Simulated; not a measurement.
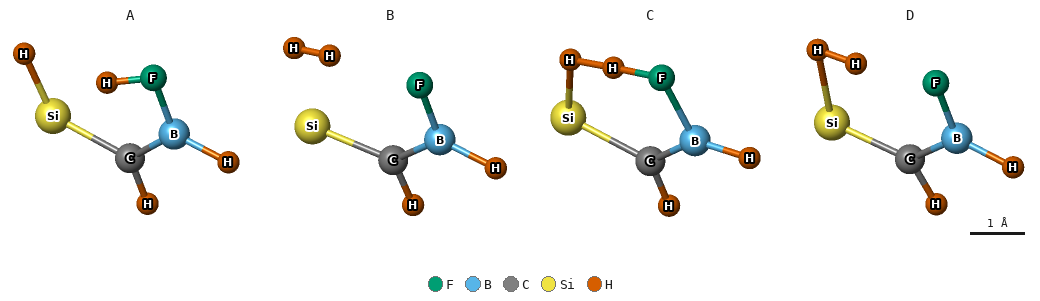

4 geometries from one relaxation of CH$_{4}$BFSi, in shuffled order. A ball-and-stick model, seen from a free direction.



The calculation used RKS PBE-D4/def2-SVP. Set-up: force threshold 0.03 eV/Å; at most 250 steps.

Put them in the order of the run, from the start to the converged end.

A, C, D, B. They are steps 0, 4, 8, 17, at +81.4 kcal/mol, +17.8 kcal/mol, +3.94 kcal/mol relative to the last. An H atom moves most after the best rigid fit: 0.99 Å. By element the largest moves are H 0.99 Å, Si 0.23 Å, F 0.21 Å, B 0.15 Å, C 0.07 Å. Some distances before and after: H–H 2.168 → 0.796 Å, F–H 0.910 → 1.968 Å, B–H 1.657 → 2.602 Å, H–Si 1.477 → 2.031 Å. New bonds form: H–H (2.17 → 0.80 Å). Bonds break: F–H (0.91 → 1.97 Å), H–Si (1.48 → 2.03 Å). Among the angles between lasting bonds that change: B–C–Si 122.1° → 132.3°, Si–C–H 118.5° → 111.9°, B–C–H 119.4° → 115.8°. Over 17 geometry steps the energy falls by 81.4 kcal/mol. The largest force component goes from 6.6 to 0.012 eV/Å. Cost: 27 s on 2 threads of Arm Neoverse V2, on a shared host.
